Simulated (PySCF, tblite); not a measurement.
# C₆H₉AsSi: geometry, infrared bands and NMR shifts

Wanted: the infrared bands and NMR shifts of C₆H₉AsSi (`CC#CC#CC[SiH2][AsH2]`), by calculation.

Computed with tblite 0.8.0 and PySCF 2.14.0, with density-fitted response routines of our own, on a single molecule in the gas phase. Atoms are numbered from 0 throughout.

## Step 1: Starting geometry

17 atoms, charge 0, multiplicity 1; geometry from: force field or distance geometry start.

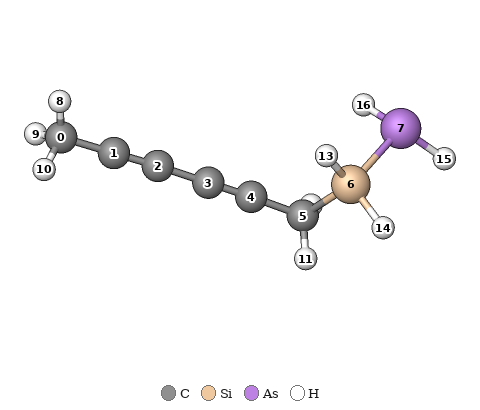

The starting geometry (carbon grey, silicon light orange, arsenic purple, hydrogen white), atoms numbered; sticks join atoms by distance.

## Step 2: Optimising the geometry with GFN2-xTB

The job: settings as JSON, then the geometry in Å.

```
{"job": {"kind": "relax", "xc": "GFN2-xTB", "basis": "xTB"}, "charge": 0, "multiplicity": 1}
C     -4.795600     0.244500     0.699900
C     -3.383500     0.162300     0.322400
C     -2.208200     0.089100     0.015800
C     -0.848500     0.014800    -0.395700
C      0.302700    -0.061400    -0.736200
C      1.694700    -0.137700    -1.204400
Si     2.674500    -0.982800     0.146700
As     4.158200     0.617500     0.992500
H     -4.965500     0.163600     1.774800
H     -5.273100     1.179400     0.315400
H     -5.323800    -0.585500     0.175300
H      1.776900    -0.731300    -2.147400
H      2.102200     0.878300    -1.403500
H      1.832100    -1.510500     1.223400
H      3.422200    -2.058100    -0.542900
H      5.418600     0.731600     0.094100
H      3.409000     1.998300     0.959100
```

Started as:

```sh
OMP_NUM_THREADS=1 python probes_run.py task.json out
```

This one command runs all jobs of the session in turn.

Log:

```text
step      E/eV     max force
  0    -581.50403    2.638
  1    -581.62381    4.373
  2    -581.88063    1.300
  3    -582.08961    1.713
  4    -582.17977    3.581
  5    -582.24250    2.052
  6    -582.30448    0.621
  7    -582.33549    0.298
  8    -582.35082    0.419
  9    -582.35991    0.247
 10    -582.36701    0.181
 11    -582.37335    0.244
 12    -582.37859    0.210
 13    -582.38205    0.152
 14    -582.38426    0.122
 15    -582.38627    0.168
 16    -582.38837    0.192
 17    -582.39010    0.138
 18    -582.39122    0.100
 19    -582.39197    0.093
 20    -582.39262    0.095
 21    -582.39333    0.107
 22    -582.39410    0.084
 23    -582.39484    0.067
 24    -582.39545    0.055
 25    -582.39593    0.059
 26    -582.39635    0.055
 27    -582.39676    0.049
 28    -582.39712    0.046
 29    -582.39738    0.043
 30    -582.39758    0.042
 31    -582.39778    0.042
 32    -582.39799    0.046
 33    -582.39815    0.034
 34    -582.39829    0.031
 35    -582.39843    0.034
 36    -582.39862    0.042
 37    -582.39884    0.040
 38    -582.39902    0.030
 39    -582.39915    0.025
 40    -582.39924    0.027
 41    -582.39935    0.029
 42    -582.39947    0.030
 43    -582.39963    0.031
 44    -582.39982    0.040
 45    -582.40004    0.039
 46    -582.40025    0.033
 47    -582.40042    0.029
 48    -582.40051    0.019
 49    -582.40056    0.015
 50    -582.40060    0.015
 51    -582.40066    0.017
 52    -582.40074    0.023
 53    -582.40085    0.029
 54    -582.40098    0.027
 55    -582.40108    0.027
 56    -582.40117    0.029
 57    -582.40131    0.032
 58    -582.40157    0.056
 59    -582.40198    0.072
 60    -582.40246    0.059
 61    -582.40291    0.050
 62    -582.40336    0.050
 63    -582.40388    0.061
 64    -582.40459    0.082
 65    -582.40530    0.069
 66    -582.40579    0.042
 67    -582.40607    0.044
 68    -582.40630    0.065
 69    -582.40671    0.051
 70    -582.40744    0.049
 71    -582.40777    0.036
 72    -582.40809    0.039
 73    -582.40830    0.036
 74    -582.40858    0.044
 75    -582.40893    0.045
 76    -582.40920    0.033
 77    -582.40935    0.022
 78    -582.40940    0.016
 79    -582.40946    0.016
 80    -582.40953    0.026
 81    -582.40964    0.035
 82    -582.40975    0.035
 83    -582.40990    0.035
 84    -582.41011    0.041
 85    -582.41044    0.046
 86    -582.41091    0.053
 87    -582.41144    0.053
 88    -582.41187    0.050
 89    -582.41214    0.035
 90    -582.41231    0.042
 91    -582.41241    0.038
 92    -582.41258    0.040
 93    -582.41282    0.049
 94    -582.41306    0.040
 95    -582.41359    0.056
 96    -582.41417    0.061
 97    -582.41472    0.052
 98    -582.41507    0.052
 99    -582.41528    0.048
100    -582.41557    0.058
101    -582.41590    0.044
102    -582.41641    0.051
103    -582.41668    0.055
104    -582.41738    0.188
105    -582.41827    0.183
106    -582.41975    0.176
107    -582.42160    0.180
108    -582.42201    0.594
109    -582.42554    0.215
110    -582.42691    0.154
111    -582.42896    0.133
112    -582.43255    0.116
113    -582.43578    0.131
114    -582.43593    0.147
115    -582.43963    0.088
116    -582.44141    0.066
117    -582.44372    0.108
118    -582.44498    0.108
119    -582.44699    0.123
120    -582.45103    0.122
121    -582.45407    0.130
122    -582.45623    0.095
123    -582.45725    0.106
124    -582.45835    0.097
125    -582.45942    0.059
126    -582.46037    0.056
127    -582.46102    0.069
128    -582.46153    0.068
129    -582.46223    0.054
130    -582.46286    0.058
131    -582.46350    0.049
132    -582.46407    0.054
133    -582.46458    0.057
134    -582.46499    0.036
135    -582.46533    0.044
136    -582.46568    0.050
137    -582.46607    0.061
138    -582.46659    0.056
139    -582.46714    0.046
140    -582.46762    0.046
141    -582.46810    0.046
142    -582.46869    0.049
143    -582.46944    0.065
144    -582.47034    0.065
145    -582.47124    0.061
146    -582.47207    0.082
147    -582.47263    0.092
148    -582.47326    0.077
149    -582.47390    0.048
150    -582.47444    0.052
151    -582.47482    0.044
152    -582.47515    0.044
153    -582.47545    0.048
154    -582.47573    0.048
155    -582.47593    0.026
156    -582.47600    0.015
157    -582.47604    0.015
158    -582.47607    0.015
159    -582.47611    0.011
160    -582.47614    0.012
161    -582.47617    0.012
162    -582.47620    0.014
163    -582.47623    0.012
164    -582.47626    0.015
165    -582.47630    0.018
166    -582.47636    0.026
167    -582.47645    0.035
168    -582.47656    0.036
169    -582.47667    0.029
170    -582.47674    0.021
171    -582.47678    0.015
172    -582.47681    0.013
173    -582.47685    0.013
174    -582.47689    0.012
175    -582.47693    0.013
176    -582.47697    0.013
177    -582.47701    0.013
178    -582.47704    0.011
179    -582.47706    0.007
```

The steps of the relaxation: (not every step is listed)

| step | energy from step 0 (eV) | largest force (eV/Å) |
| --- | --- | --- |
| 0 | 0.0000 | 2.6383 |
| 1 | -0.1198 | 4.3727 |
| 2 | -0.3766 | 1.2996 |
| 3 | -0.5856 | 1.7131 |
| 4 | -0.6757 | 3.5815 |
| 5 | -0.7385 | 2.0520 |
| 6 | -0.8005 | 0.6215 |
| 7 | -0.8315 | 0.2983 |
| 8 | -0.8468 | 0.4186 |
| 24 | -0.8914 | 0.0551 |
| 40 | -0.8952 | 0.0266 |
| 56 | -0.8971 | 0.0287 |
| 72 | -0.9041 | 0.0391 |
| 88 | -0.9078 | 0.0498 |
| 104 | -0.9134 | 0.1879 |
| 120 | -0.9470 | 0.1220 |
| 136 | -0.9617 | 0.0496 |
| 152 | -0.9711 | 0.0441 |
| 168 | -0.9725 | 0.0362 |
| 174 | -0.9729 | 0.0119 |
| 175 | -0.9729 | 0.0127 |
| 176 | -0.9729 | 0.0130 |
| 177 | -0.9730 | 0.0129 |
| 178 | -0.9730 | 0.0110 |
| 179 | -0.9730 | 0.0073 |

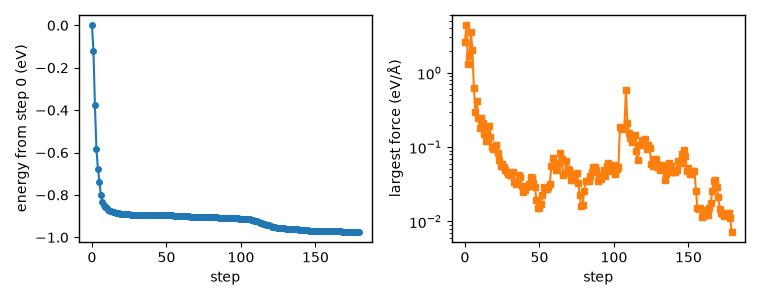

Energy and largest force along the relaxation.

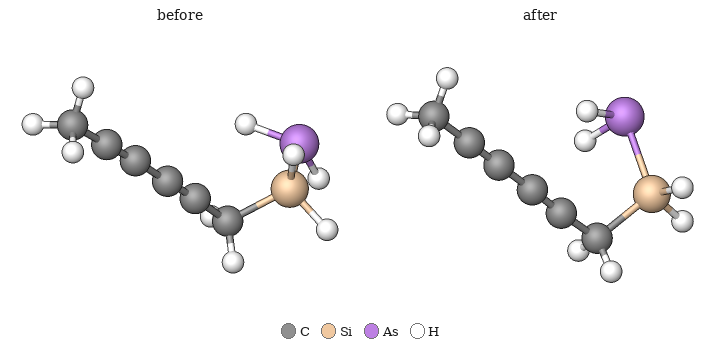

Before and after, at one scale.

Close pairs (by a distance rule), those that changed most:

| bond | before (Å) | after (Å) | change (Å) |
| --- | --- | --- | --- |
| As7–H16 | 1.571 | 1.497 | -0.075 |
| C2–C3 | 1.423 | 1.359 | -0.064 |
| C5–Si6 | 1.871 | 1.928 | +0.058 |
| As7–H15 | 1.552 | 1.503 | -0.049 |
| C4–C5 | 1.471 | 1.435 | -0.036 |
| C0–H9 | 1.118 | 1.091 | -0.027 |
| C5–H11 | 1.117 | 1.092 | -0.025 |
| C0–H10 | 1.115 | 1.091 | -0.024 |

The final coordinates are the input of the step that follows.

## Step 3: Infrared spectrum with GFN2-xTB

The job: settings as JSON, then the geometry in Å.

```
{"job": {"kind": "ir", "xc": "GFN2-xTB", "basis": "xTB"}, "charge": 0, "multiplicity": 1}
C     -4.269887     0.668837     0.833486
C     -2.949733     0.372017     0.331885
C     -1.848601     0.121642    -0.093567
C     -0.603147    -0.153642    -0.561672
C      0.487772    -0.403041    -1.018226
C      1.815645    -0.685284    -1.483623
Si     3.024746    -0.918376     0.000302
As     2.897516     0.819884     1.547428
H     -4.268086     0.657386     1.924372
H     -4.587541     1.655000     0.492011
H     -4.983752    -0.073719     0.474028
H      1.800049    -1.582965    -2.105481
H      2.160847     0.143343    -2.108748
H      2.701852    -2.210536     0.628046
H      4.369639    -1.032739    -0.593394
H      2.844128     1.859052     0.462913
H      1.401555     0.775170     1.559252
```

Log:

```text
mode    cm-1     km/mol
  1      19.4      0.02
  2      25.2      0.01
  3      46.9      0.12
  4      60.8      1.76
  5      91.1      2.58
  6     109.8      0.59
  7     150.0      1.72
  8     238.1      0.06
  9     259.4      0.26
 10     277.1      0.94
 11     336.7      9.95
 12     354.5      2.48
 13     370.3      0.33
 14     378.4      0.17
 15     388.6     29.75
 16     535.2      0.50
 17     586.4    123.75
 18     634.3     60.90
 19     675.1      6.06
 20     683.0      1.91
 21     721.5     89.84
 22     759.9    173.06
 23     784.9    347.86
 24    1003.6    137.45
 25    1015.5     89.23
 26    1022.0      8.83
 27    1023.4      8.17
 28    1102.8      6.93
 29    1177.9     30.23
 30    1321.9      3.42
 31    1393.5      0.25
 32    1430.8      2.59
 33    1454.8      4.56
 34    1455.3      4.85
 35    1903.1    627.27
 36    1950.7    485.37
 37    2155.2    451.69
 38    2174.8    334.16
 39    2308.7    116.73
 40    2368.8      0.38
 41    2930.8     41.35
 42    2954.6     36.99
 43    2986.8     26.31
 44    2987.2     26.38
 45    2997.7     50.51
```

Which atoms move in the most intense modes:

| cm⁻¹ | km/mol | atoms |
| --- | --- | --- |
| 586 | 123.8 | H13 33 %, H15 23 % |
| 760 | 173.1 | H13 23 %, H11 22 %, C5 20 %, H12 16 % |
| 785 | 347.9 | H14 45 %, H13 41 % |
| 1004 | 137.4 | H16 50 %, H15 49 % |
| 1903 | 627.3 | H15 99 % |
| 1951 | 485.4 | H16 99 % |
| 2155 | 451.7 | H14 96 % |
| 2175 | 334.2 | H13 96 % |

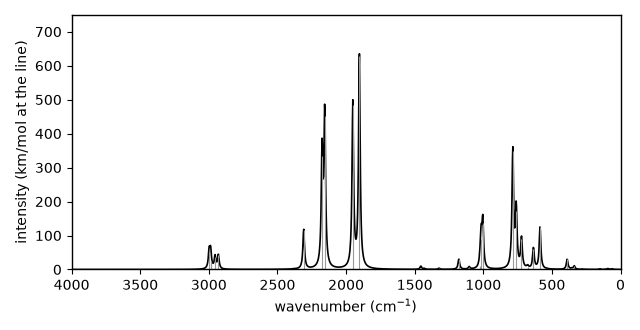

The infrared spectrum from these modes, unscaled. Lines are broadened to a width of 14 cm⁻¹ (Lorentzian).

## Step 4: Nuclear shieldings: PBE0/pcSseg-1

Settings changed since step 3:

```diff
@@ -1,2 +1,2 @@
-{"job": {"kind": "ir", "xc": "GFN2-xTB", "basis": "xTB"}, "charge": 0, "multiplicity": 1}
+{"job": {"kind": "nmr", "xc": "PBE0", "basis": "pcSseg-1"}, "charge": 0, "multiplicity": 1}
 C     -4.269887     0.668837     0.833486
```

Method: GIAO PBE0/pcSseg-1 NMR shielding, non-relativistic, gas phase.

Log:

```text
coarse grid: 67072 points
cycle   1  E = -2758.3023596645  dE =  1.363e-01  |g| = 7.563e-01  |ddm| = 4.428e+00
cycle   2  E = -2758.3114773831  dE = -9.118e-03  |g| = 5.527e-01  |ddm| = 9.811e-01
cycle   3  E = -2758.3448123992  dE = -3.334e-02  |g| = 2.042e-01  |ddm| = 6.065e-01
cycle   4  E = -2758.3530308850  dE = -8.218e-03  |g| = 8.901e-02  |ddm| = 2.144e-01
cycle   5  E = -2758.3547791461  dE = -1.748e-03  |g| = 1.018e-02  |ddm| = 7.434e-02
cycle   6  E = -2758.3548053751  dE = -2.623e-05  |g| = 2.622e-03  |ddm| = 1.751e-02
cycle   7  E = -2758.3548067957  dE = -1.421e-06  |g| = 1.477e-03  |ddm| = 4.543e-03
final grid: 140600 points
cycle   8  E = -2758.3547901124  dE =  2.633e-06  |g| = 3.432e-03  |ddm| = 8.195e-03
cycle   9  E = -2758.3547740982  dE =  1.601e-05  |g| = 8.260e-03  |ddm| = 1.049e-02
cycle  10  E = -2758.3547934750  dE = -1.938e-05  |g| = 1.927e-04  |ddm| = 7.376e-03
cycle  11  E = -2758.3547934862  dE = -1.119e-08  |g| = 2.157e-05  |ddm| = 3.029e-04
cycle  12  E = -2758.3547934863  dE = -5.457e-11  |g| = 1.426e-05  |ddm| = 3.196e-05
converged SCF energy = -2758.3547934863

GIAO shielding tensors (ppm)
atom      isotropic    diamagn.    paramagn.     s11        s22        s33       span
  0 C      181.356     254.421     -73.065    172.695    172.844    198.529     25.834
  1 C      108.491     271.087    -162.597     17.494     20.772    287.206    269.712
  2 C      114.195     251.263    -137.068     34.265     35.452    272.870    238.605
  3 C      111.956     253.698    -141.743     32.774     38.110    264.982    232.208
  4 C      107.741     268.561    -160.819     13.045     22.835    287.343    274.298
  5 C      179.208     257.265     -78.057    168.163    178.539    190.922     22.759
  6 Si     391.514     879.205    -487.691    329.697    410.706    434.138    104.441
  7 As    2013.068    2880.218    -867.149   1896.648   1969.356   2173.202    276.554
  8 H       29.580      29.929      -0.349     24.209     28.086     36.445     12.236
  9 H       29.585      28.404       1.181     24.352     27.790     36.613     12.261
 10 H       29.583      27.457       2.127     24.303     27.669     36.778     12.476
 11 H       29.488      29.275       0.213     23.456     27.729     37.278     13.822
 12 H       29.876      30.511      -0.634     25.190     27.818     36.621     11.431
 13 H       27.321      28.141      -0.820     23.169     25.434     33.361     10.192
 14 H       27.214      27.291      -0.078     22.892     25.251     33.498     10.605
 15 H       30.115      30.697      -0.581     23.313     24.567     42.466     19.152
 16 H       29.214      32.038      -2.824     21.052     24.091     42.498     21.445
```

It took 58 s on 1 thread of Intel Xeon at 2.70GHz, shared host; peak memory 0.94 GiB.

Shifts follow as δ = σ(reference) − σ, with reference shieldings (ppm) from runs at the same level and on the same kind of geometry: ¹H TMS 31.72, ¹³C TMS 186.9, ²⁹Si TMS 349.2, ⁷⁵As AsH3 1989. The references are single molecules in the gas phase. Shifts against hydride references such as AlH4− lie on their own scale. Atoms listed in one row are averaged.

| atoms | environment | σ (ppm) | δ (ppm) |
| --- | --- | --- | --- |
| C4 | alkyne carbon | 107.7 | 79.2 |
| C1 | alkyne carbon | 108.5 | 78.4 |
| C3 | alkyne carbon | 112.0 | 75.0 |
| C2 | alkyne carbon | 114.2 | 72.7 |
| C5 | propargylic sp3 CH2 bonded to Si | 179.2 | 7.7 |
| C0 | propargylic methyl carbon | 181.4 | 5.6 |
| H13, H14 | hydrogen on a silicon bonded to C, As | 27.27 | 4.45 |
| H8, H9, H10 | hydrogen on a propargylic methyl carbon | 29.58 | 2.13 |
| H15, H16 | hydrogen on an arsenic bonded to Si | 29.66 | 2.05 |
| H11, H12 | hydrogen on a propargylic sp3 CH2 bonded to Si | 29.68 | 2.03 |
| Si6 | silicon bonded to C, As, 2 H | 391.5 | -42.4 |
| As7 | arsenic bonded to Si, 2 H | 2013 | -24 |

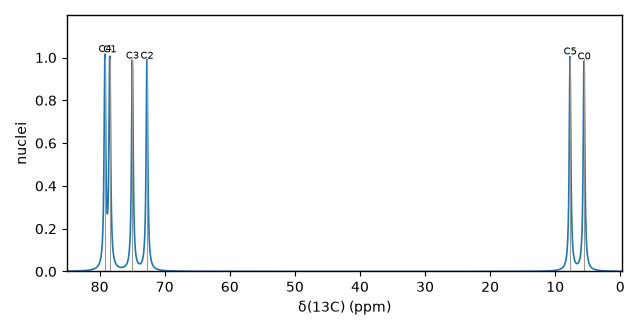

¹³C lines at the computed shifts, without couplings. Lines are broadened to a width of 0.29 ppm (Lorentzian).

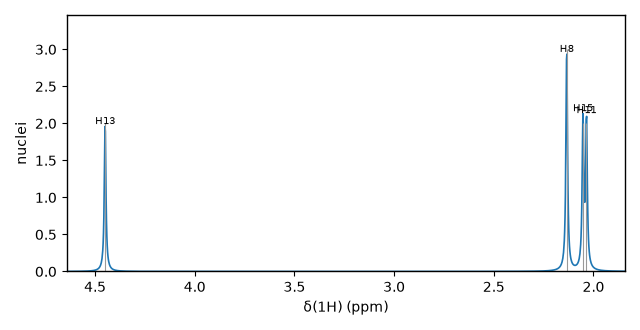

¹H lines at the computed shifts, without couplings. Lines are broadened to a width of 0.01 ppm (Lorentzian).

Charges from the same density, by scheme (e):

| atoms | Mulliken | IAO | Hirshfeld | ESP fit |
| --- | --- | --- | --- | --- |
| C0 | -0.20 | -0.43 | -0.09 | -0.57 |
| C1 | -0.35 | -0.01 | -0.02 | 0.22 |
| C2 | 0.06 | -0.08 | -0.07 | -0.28 |
| C3 | 0.03 | -0.08 | -0.07 | -0.06 |
| C4 | -0.17 | -0.02 | -0.03 | 0.04 |
| C5 | -0.47 | -0.54 | -0.14 | -0.55 |
| Si6 | 0.59 | 0.56 | 0.28 | 0.52 |
| As7 | -0.36 | -0.04 | 0.04 | -0.27 |

Hirshfeld charges:

C0 -0.09; C1 -0.02; C2 -0.07; C3 -0.07; C4 -0.03; C5 -0.14; Si6 0.28; As7 0.04; H8 0.06; H9 0.06; H10 0.06; H11 0.06; H12 0.06; H13 -0.07; H14 -0.08; H15 -0.02; H16 -0.02

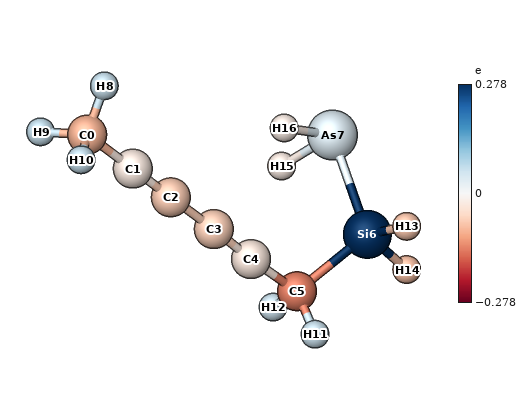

Hirshfeld charges, as colours on the atoms.

Mayer bond orders: C0–C1 1.24, C1–C2 2.18, C2–C3 1.03, C3–C4 2.21, C4–C5 1.17, C5–Si6 0.85, Si6–As7 0.96.

## Step 5: Outcome

| quantity | value |
| --- | --- |
| strongest single infrared mode (GFN2-xTB) | 1903 cm⁻¹, 627 km/mol |
| zero-point energy (GFN2-xTB) | 70.9 kcal/mol |
| ¹³C shifts against TMS (PBE0/pcSseg-1) | 79.2, 78.4, 75.0, 72.7, 7.7, 5.6 ppm |
| ¹H shifts against TMS (PBE0/pcSseg-1, means over atoms taken as alike) | 4.45, 2.13, 2.05, 2.03 ppm |
| ²⁹Si shifts against TMS (PBE0/pcSseg-1) | -42.4 ppm |
| ⁷⁵As shifts against AsH3 (PBE0/pcSseg-1) | -24 ppm |

The optimisation took 179 steps and gained 0.973 eV; among the close pairs (by a distance rule), As7–H16 changed most, from 1.571 to 1.497 Å. No mode is imaginary among the 45: a minimum at this level. The strongest single mode, at 1903 cm⁻¹, moves mainly H15. Unscaled tight-binding wavenumbers are off by several per cent, some by more. Its intensities can rank the bands wrongly. Spin-orbit coupling is left out, which matters for shieldings and couplings at and beside the heavy atoms.
